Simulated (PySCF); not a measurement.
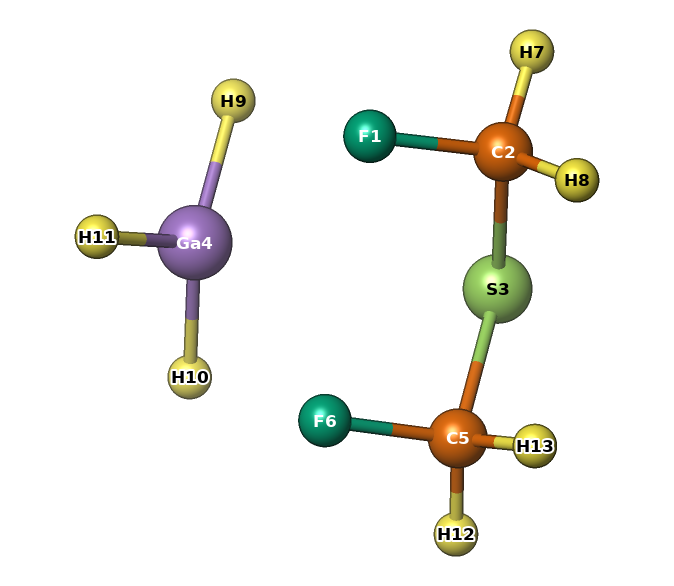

The computed structure is the end point of a GFN2-xTB optimisation. No frequency run is at hand to confirm it as a minimum. Method: B3LYP/pcJ-1 (pcSseg-1 on Ga) indirect spin-spin coupling, non-relativistic, gas phase (PySCF 2.14.0). Isotopes: 13C, 19F, 1H, 33S.

Give the spin–spin coupling constants of these pairs, with the number of bonds between them: F1/C2, C5/F6, F1/S3, F1/H7, S3/F6, F6/H13, F1/C5, C2/F6.

```csv
pair,bonds apart,J (Hz)
"F1, C2",1,−274.0
"C5, F6",1,−274.0
"F1, S3",2,18.7
"F1, H7",2,50.6
"S3, F6",2,18.8
"F6, H13",2,70.0
"F1, C5",3,5.1
"C2, F6",3,5.0
```

Density functionals are unreliable for couplings to fluorine, so those rows may be far off.

The geometry is semi-empirical. Around Ga such bond lengths and angles can be off by a tenth of an ångström or more and by several degrees, and values that hang on the shape move with them.

Time and hardware: the PySCF run behind this (13 atoms in its input) took 2.1 min of wall time on one thread of Arm Neoverse N1, with a peak memory of 1 GiB. The host was shared with other jobs, which can slow a run.
